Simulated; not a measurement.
# Work function of Cu(111) under B

PBE in the unnamed code; the work function is that of the covered face.

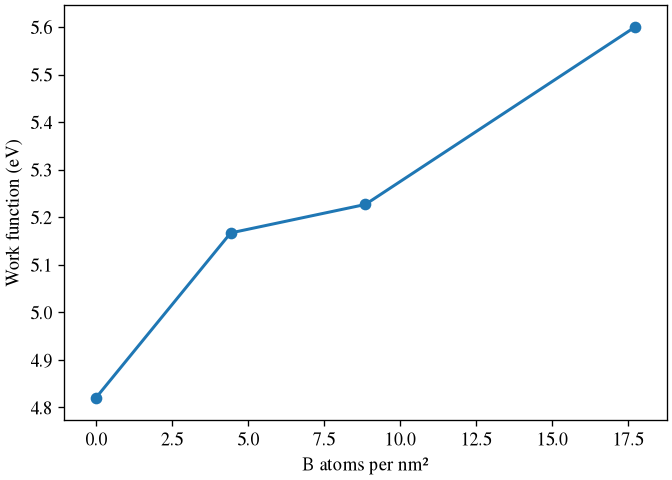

The clean face has 4.82 eV. With B the work function rises to 5.60 eV at 17.7 per nm², the densest layer that was run. B was placed in hcp hollows in every run. Whether layers this dense form on the real surface, or with other sites, isn't tested.

| B per nm² | work function (eV) |
| --- | --- |
| 0.00 | 4.82 |
| 4.43 | 5.17 |
| 8.86 | 5.23 |
| 17.72 | 5.60 |

Values given without a source come from calculations.

Measured cost of this study's runs, whether or not they are used above (unnamed code, PBE, cutoff 420 eV), all on 4 threads of Arm Neoverse V1, shared host:

| run | formula | atoms | k-mesh | wall time |
| --- | --- | --- | --- | --- |
| relaxation of atoms | Cu | 4 | 13×13×1 | 11 s |
| relaxation of atoms and DOS | Cu16B | 17 | 7×7×1 | 4.6 min |
| relaxation of atoms and DOS | Cu8B | 18 | 7×7×1 | 7.7 min |
| relaxation of atoms | Cu4B | 5 | 13×13×1 | 26 s |
